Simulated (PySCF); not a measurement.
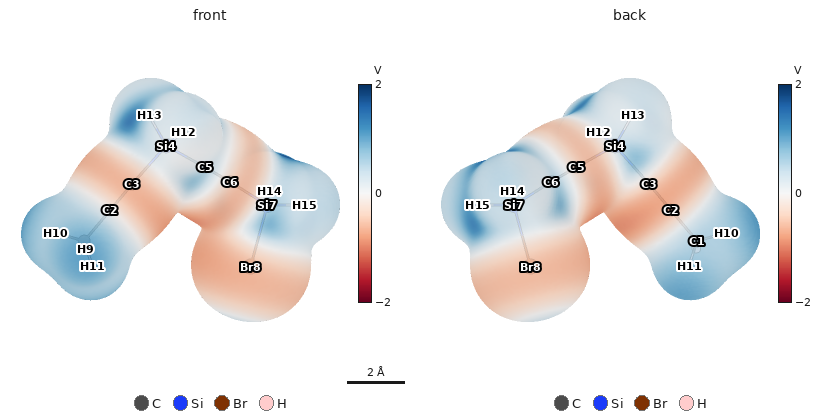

C$_{5}$H$_{7}$BrSi$_{2}$ (SMILES CC#C[SiH2]C#C[SiH2]Br). The molecular electrostatic potential painted on the density surface at 0.002 e/bohr³, seen from the front and from behind; the colour scale runs from red (negative) to blue (positive).

Geometry: GFN2-xTB.

All numbers below come from wB97X-D/def2-SVPD, SCF density, gas phase in PySCF 2.14.0.

Input file:

```
{"job": {"kind": "uv", "xc": "wB97X-D", "basis": "def2-SVPD", "nstates": 8, "ntriplets": 3}, "charge": 0, "multiplicity": 1}
C     -3.351770    -1.577646    -0.277113
C     -2.458899    -0.442670    -0.271095
C     -1.713787     0.504833    -0.269723
Si    -0.545699     1.927447    -0.237572
C      1.159128     1.187201    -0.237278
C      2.263061     0.690763    -0.227503
Si     3.914536    -0.116403    -0.196492
Br     3.543126    -2.320099    -0.145163
H     -3.876732    -1.644626     0.675855
H     -4.083206    -1.473636    -1.078401
H     -2.782708    -2.493893    -0.433514
H     -0.700036     2.702772     1.000057
H     -0.681141     2.756065    -1.442015
H      4.669599     0.125628    -1.417906
H      4.640114     0.182253     1.030296
```

Command:

```sh
OMP_NUM_THREADS=1 python probes_run.py task.json out
```

Describe the electrostatic potential map.

Answer. The most negative region (about −0.9 V) lies over C2, C3, C5 and C6, the most positive (about +1.6 V) over Si7. Br8 shows a σ-hole: about +0.3 V at the tip opposite its bond, against about −0.6 V on its flanks.

Run time: the TDDFT wB97X-D/def2-SVPD run behind this (15 atoms in its input) needed 2.6 min (wall time) on one thread of Arm Neoverse N1, with a peak memory of 1.1 GiB. The host was shared with other jobs.
